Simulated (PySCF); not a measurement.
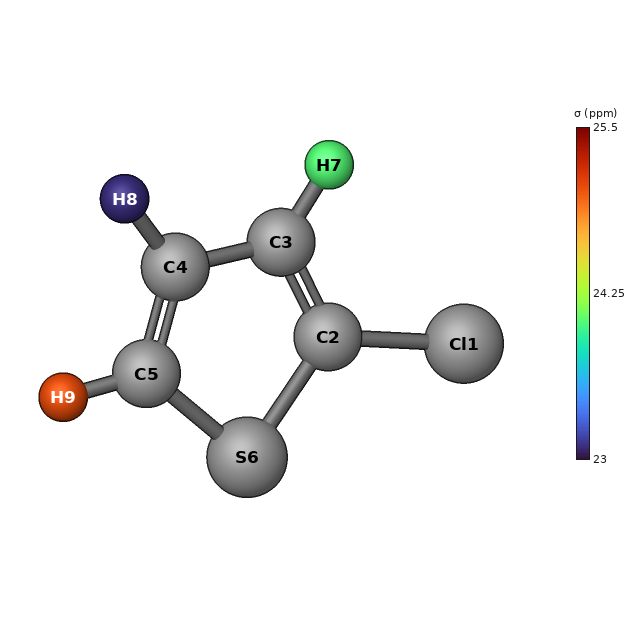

Atoms are coloured by their isotropic NMR shieldings (H only, the others grey). Geometry: a frame of a GFN2-xTB molecular-dynamics simulation, not a minimum. Properties computed with GIAO PBE0/pcSseg-1 NMR shielding, non-relativistic, gas phase (PySCF 2.14.0).

Give the isotropic NMR shieldings of the H atoms atom by atom.

| atom | σ (ppm) |
| --- | --- |
| H7 | 24.04 |
| H8 | 23.10 |
| H9 | 25.05 |

The PBE0/pcSseg-1 NMR shielding run behind this (9 atoms in its input) took 28 s of wall time on one thread (processor not recorded).
